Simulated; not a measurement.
HfSiH₆Cl₂O₂: geometry relaxation (part 1 of 2)

The run: geometry relaxation of HfSiH₆Cl₂O₂. Method and program: RKS B3LYP-D4/def2-SVP.

It belongs to a series of runs on one base structure; here: end point A relaxed. Figures and captions count atoms from 1; the log counts them from 0 in places.

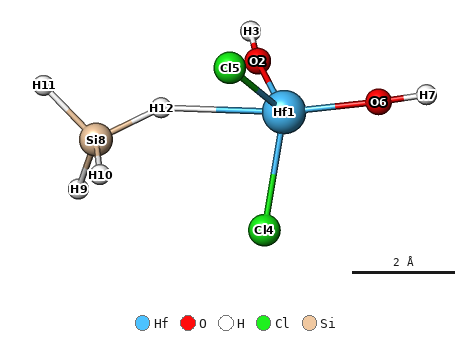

The starting structure (ball-and-stick view, seen at a tilt; atoms are numbered from 1 in the order of the input). Sticks mark near contacts.

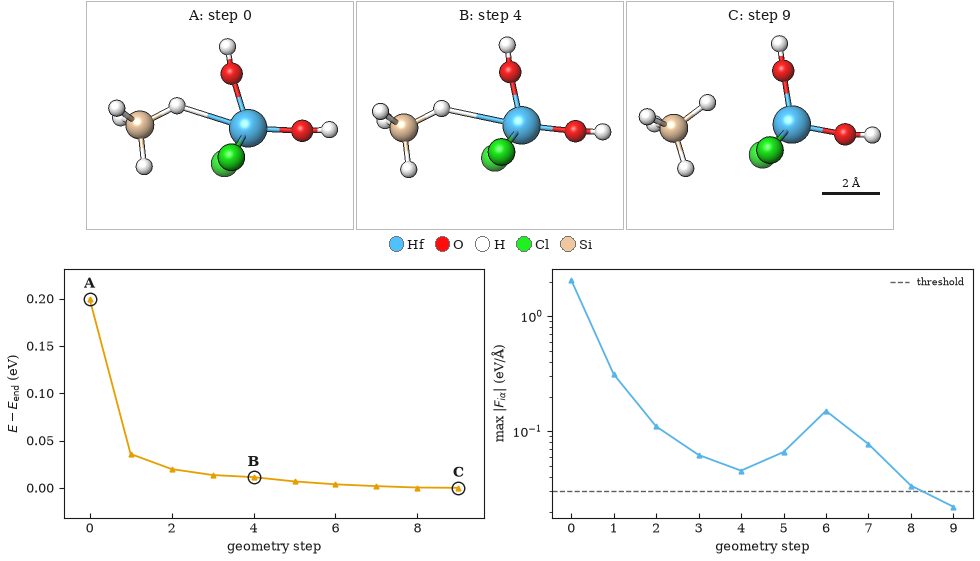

Frames of the relaxation (ball-and-stick view, seen on its broad side) above the curves, on which the letters mark them (the first geometry is step 0 here and step 1 in the log).

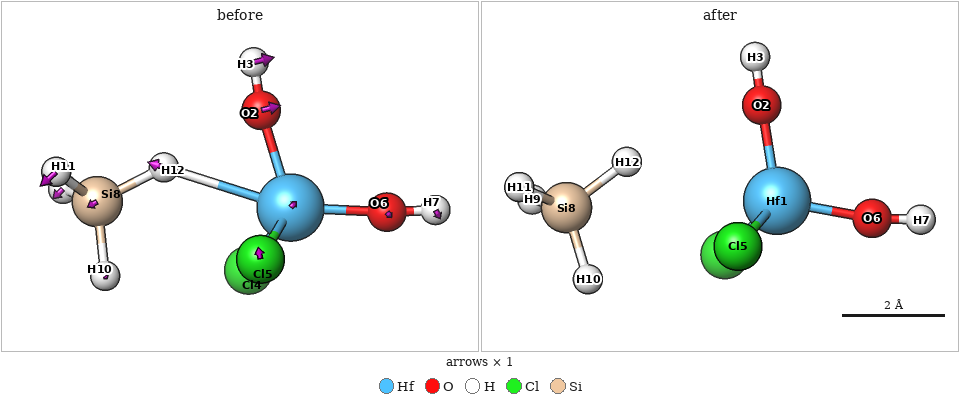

Before (left) and after (right) the relaxation, at one scale (ball-and-stick view, seen on its broad side). The pink arrows give the displacements, at true length. Over 9 geometry steps the energy falls by 0.200 eV. The largest force component goes from 2.1 to 0.022 eV/Å. The atom that moves furthest after the best rigid fit is H11 (0.45 Å). By element the largest moves are H 0.45 Å, O 0.42 Å, Cl 0.31 Å, Si 0.24 Å, Hf 0.18 Å. Among the contacts that change: Hf1–H12 2.618 → 3.060 Å, Hf1–O2 2.001 → 1.910 Å, Si8–H12 1.475 → 1.492 Å, Hf1–O6 1.903 → 1.908 Å. Among the angles that change: Hf1–O2–H3 170.4° → 178.7°, Hf1–O6–H7 174.7° → 171.1°. (Atoms are counted from 1 in the order of the input.)

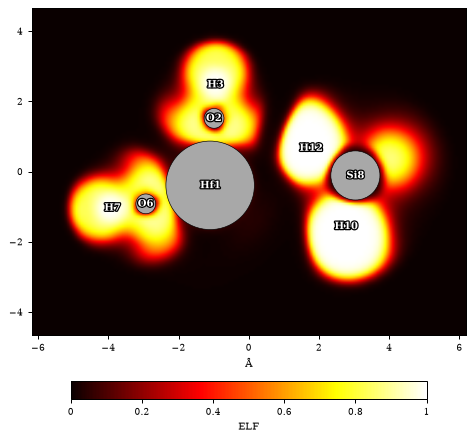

ELF on the plane of atoms O2, Hf1 and O6. Grey discs, where drawn, cover atomic cores. The section cuts through Hf, O, H and Si sites. Hf1···H12 (3.06 Å): the ELF is only about 0 between them; a non-bonded, intermolecular contact. Hf–O (1.91 Å): the ELF peaks at about 0.80 in the valence shell of O, 0.5 Å from its nucleus, and drops to about 0.20 between the two atoms. Si–H (1.49 Å): the ELF climbs to about 1 towards the hydrogen.

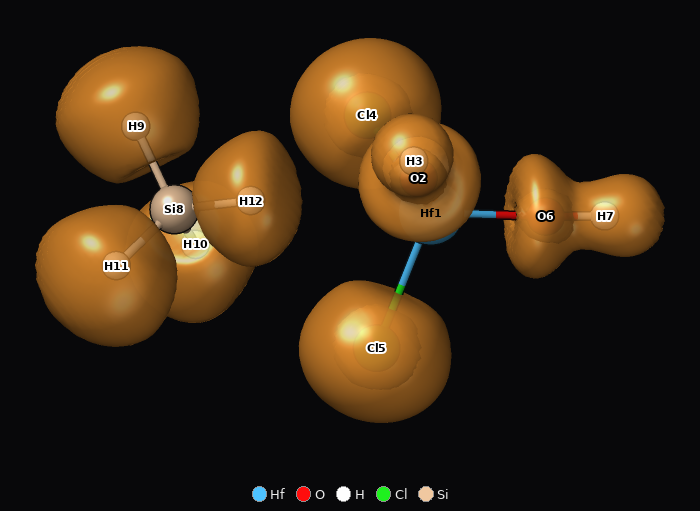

Isosurface of the electron localisation function at 0.75 (orange), seen from the side. Only the valence region is drawn (cores and ρ < 0.01 e/Å³ removed). Values along some short contacts: Hf–O (1.91 Å): the ELF peaks at about 0.80 in the valence shell of O, 0.5 Å from its nucleus, and drops to about 0.20 between the two atoms.

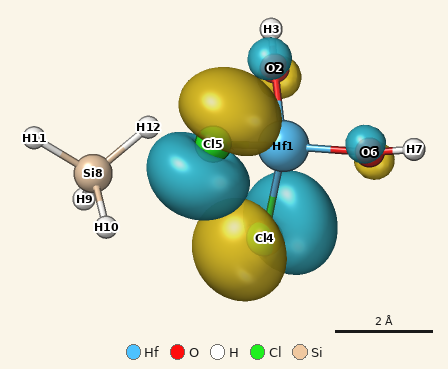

The HOMO at ±0.1 Å⁻³ᐟ² (yellow and cyan are the two phases), seen at a tilt. Its energy is −8.50 eV.

The input that produced these results follows, with the program's output.

Input file
```yaml
crystal:
  periodic: [false, false, false]
  atoms:
    - { symbol: Hf, position_ang: [-0.229716, -0.289171, 0.09961] }
    - { symbol: O, position_ang: [-0.358486, -0.235607, 2.095829] }
    - { symbol: H, position_ang: [-0.568295, -0.267044, 3.032603] }
    - { symbol: Cl, position_ang: [2.023132, -0.510143, -0.629256] }
    - { symbol: Cl, position_ang: [-1.29114, 1.588878, -0.894692] }
    - { symbol: O, position_ang: [-1.153639, -1.819506, -0.552605] }
    - { symbol: H, position_ang: [-1.628276, -2.616957, -0.797413] }
    - { symbol: Si, position_ang: [1.743383, 2.715774, 1.360922] }
    - { symbol: H, position_ang: [3.085774, 2.422526, 1.936271] }
    - { symbol: H, position_ang: [1.86585, 2.997896, -0.093235] }
    - { symbol: H, position_ang: [1.145718, 3.894292, 2.051264] }
    - { symbol: H, position_ang: [0.868397, 1.552562, 1.601902] }
basis:
  gaussian: { orbitals: def2-SVP }
hamiltonian:
  xc: b3lyp
  dispersion: d4
relax:
  f_tol: 0.03
  max_steps: 50
output:
  orbitals: {}
```

Launched with:
```bash
dft run input.yaml --threads 4 --pin off --max-ram 5120MiB --backend cpu --events-out ev --progress --plain --runs-dir out
```

Output
```
The last accepted step is kept in [file] (removed where the run ends without a failure and the disk answers)
Engine: dft, x86_64-unknown-linux-gnu
Functional definition: B3LYP
  parameter a0 = 0.2
  parameter ax = 0.72
  parameter ac = 0.81
  exchange = (1 - a0 - ax)*slater_x + ax*b88_x + a0*exact_x
  correlation = (1 - ac)*vwn_rpa_c + ac*lyp_c
1470 factors; integrals over basis functions are off by at most 4.0e-4 eV
mean field evaluation 1: about -38406.0554 eV, gradient 7.9e1 eV
mean field evaluation 2: about -38314.8555 eV, gradient 2.2e2 eV
mean field evaluation 4: about -38417.1791 eV, gradient 1.0e1 eV
mean field evaluation 8: about -38417.4493 eV, gradient 8.2e-1 eV
mean field evaluation 16: about -38417.4510 eV, gradient 9.1e-5 eV
mean field -38417.45096331 eV, -1411.8152826182 hartree, gradient 2.9e-5 eV, S^2 0.000000; 0 other end points of the search recorded, 0 dependent functions left out
the calculation of the forces begins
reference -38417.45134281 eV, -1411.8152965646 hartree; 41, 41 occupied and 103, 103 virtual orbitals, 1470 factors
relax step   1: F+E_penalty+E_count = -38417.95638479 eV  Δ(F+E_penalty+E_count) = +0.000e0 eV  max|allowed force component| = 2.071e0 eV/Å  Δτ_max = 0.0000 Å  (29 SCF iters, accepted)
these checks for a lower state are left out or cut short: starts, cluster_reference, orbital_swaps, neighbouring_geometries, increment
1470 factors; integrals over basis functions are off by at most 4.2e-4 eV
mean field -38417.62579468 eV, -1411.8217075525 hartree, gradient 1.0e-5 eV, S^2 0.000000; 0 other end points of the search recorded, 0 dependent functions left out
the calculation of the forces begins
reference -38417.62617677 eV, -1411.8217215939 hartree; 41, 41 occupied and 103, 103 virtual orbitals, 1470 factors
relax step   2: F+E_penalty+E_count = -38418.12034711 eV  Δ(F+E_penalty+E_count) = -1.640e-1 eV  max|allowed force component| = 3.134e-1 eV/Å  Δτ_max = 0.1945 Å  (38 SCF iters, accepted)
these checks for a lower state are left out or cut short: starts, cluster_reference, orbital_swaps, neighbouring_geometries, increment
1470 factors; integrals over basis functions are off by at most 4.3e-4 eV
mean field evaluation 32: about -38417.6553 eV, gradient 1.8e-5 eV
mean field -38417.65527411 eV, -1411.8227909015 hartree, gradient 1.8e-5 eV, S^2 0.000000; 0 other end points of the search recorded, 0 dependent functions left out
the calculation of the forces begins
reference -38417.65565826 eV, -1411.8228050186 hartree; 41, 41 occupied and 103, 103 virtual orbitals, 1470 factors
relax step   3: F+E_penalty+E_count = -38418.13632422 eV  Δ(F+E_penalty+E_count) = -1.598e-2 eV  max|allowed force component| = 1.101e-1 eV/Å  Δτ_max = 0.0875 Å  (29 SCF iters, accepted)
these checks for a lower state are left out or cut short: starts, cluster_reference, orbital_swaps, neighbouring_geometries, increment
1470 factors; integrals over basis functions are off by at most 4.3e-4 eV
mean field -38417.66027189 eV, -1411.8229745666 hartree, gradient 1.6e-5 eV, S^2 0.000000; 0 other end points of the search recorded, 0 dependent functions left out
the calculation of the forces begins
reference -38417.66065585 eV, -1411.8229886767 hartree; 41, 41 occupied and 103, 103 virtual orbitals, 1470 factors
relax step   4: F+E_penalty+E_count = -38418.14261312 eV  Δ(F+E_penalty+E_count) = -6.289e-3 eV  max|allowed force component| = 6.215e-2 eV/Å  Δτ_max = 0.0679 Å  (31 SCF iters, accepted)
these checks for a lower state are left out or cut short: starts, cluster_reference, orbital_swaps, neighbouring_geometries, increment
1470 factors; integrals over basis functions are off by at most 4.3e-4 eV
mean field -38417.66205791 eV, -1411.8230402014 hartree, gradient 9.5e-6 eV, S^2 0.000000; 0 other end points of the search recorded, 0 dependent functions left out
the calculation of the forces begins
reference -38417.66244171 eV, -1411.8230543061 hartree; 41, 41 occupied and 103, 103 virtual orbitals, 1470 factors
relax step   5: F+E_penalty+E_count = -38418.14485795 eV  Δ(F+E_penalty+E_count) = -2.245e-3 eV  max|allowed force component| = 4.538e-2 eV/Å  Δτ_max = 0.0358 Å  (32 SCF iters, accepted)
these checks for a lower state are left out or cut short: starts, cluster_reference, orbital_swaps, neighbouring_geometries, increment
1470 factors; integrals over basis functions are off by at most 4.3e-4 eV
mean field -38417.66396711 eV, -1411.8231103635 hartree, gradient 2.6e-5 eV, S^2 0.000000; 0 other end points of the search recorded, 0 dependent functions left out
the calculation of the forces begins
reference -38417.66435045 eV, -1411.8231244510 hartree; 41, 41 occupied and 103, 103 virtual orbitals, 1470 factors
relax step   6: F+E_penalty+E_count = -38418.14937390 eV  Δ(F+E_penalty+E_count) = -4.516e-3 eV  max|allowed force component| = 6.586e-2 eV/Å  Δτ_max = 0.0791 Å  (28 SCF iters, accepted)
these checks for a lower state are left out or cut short: starts, cluster_reference, orbital_swaps, neighbouring_geometries, increment
1470 factors; integrals over basis functions are off by at most 4.2e-4 eV
mean field -38417.66506718 eV, -1411.8231507900 hartree, gradient 1.7e-5 eV, S^2 0.000000; 0 other end points of the search recorded, 0 dependent functions left out
the calculation of the forces begins
reference -38417.66545044 eV, -1411.8231648747 hartree; 41, 41 occupied and 103, 103 virtual orbitals, 1470 factors
relax step   7: F+E_penalty+E_count = -38418.15246647 eV  Δ(F+E_penalty+E_count) = -3.093e-3 eV  max|allowed force component| = 1.502e-1 eV/Å  Δτ_max = 0.1170 Å  (29 SCF iters, accepted)
these checks for a lower state are left out or cut short: starts, cluster_reference, orbital_swaps, neighbouring_geometries, increment
1470 factors; integrals over basis functions are off by at most 4.1e-4 eV
mean field evaluation 64: about -38417.6670 eV, gradient 1.6e-1 eV
mean field -38417.66707000 eV, -1411.8232243925 hartree, gradient 1.0e-5 eV, S^2 0.000000; 0 other end points of the search recorded, 0 dependent functions left out
the calculation of the forces begins
reference -38417.66745328 eV, -1411.8232384776 hartree; 41, 41 occupied and 103, 103 virtual orbitals, 1470 factors
relax step   8: F+E_penalty+E_count = -38418.15435551 eV  Δ(F+E_penalty+E_count) = -1.889e-3 eV  max|allowed force component| = 7.729e-2 eV/Å  Δτ_max = 0.0318 Å  (33 SCF iters, accepted)
these checks for a lower state are left out or cut short: starts, cluster_reference, orbital_swaps, neighbouring_geometries, increment
1470 factors; integrals over basis functions are off by at most 4.0e-4 eV
mean field -38417.66902449 eV, -1411.8232962187 hartree, gradient 1.0e-5 eV, S^2 0.000000; 0 other end points of the search recorded, 0 dependent functions left out
the calculation of the forces begins
reference -38417.66940776 eV, -1411.8233103036 hartree; 41, 41 occupied and 103, 103 virtual orbitals, 1470 factors
relax step   9: F+E_penalty+E_count = -38418.15583307 eV  Δ(F+E_penalty+E_count) = -1.478e-3 eV  max|allowed force component| = 3.365e-2 eV/Å  Δτ_max = 0.0409 Å  (33 SCF iters, accepted)
these checks for a lower state are left out or cut short: starts, cluster_reference, orbital_swaps, neighbouring_geometries, increment
1470 factors; integrals over basis functions are off by at most 4.0e-4 eV
mean field -38417.66948074 eV, -1411.8233129855 hartree, gradient 1.0e-5 eV, S^2 0.000000; 0 other end points of the search recorded, 0 dependent functions left out
the calculation of the forces begins
reference -38417.66986383 eV, -1411.8233270639 hartree; 41, 41 occupied and 103, 103 virtual orbitals, 1470 factors
```

A run of the B3LYP-D4/def2-SVP relaxation behind this (12 atoms in its input) took 42 s of wall time on 4 threads of Arm Neoverse V1, with a peak memory of 0.46 GiB. The host was shared, and the program was a development build.
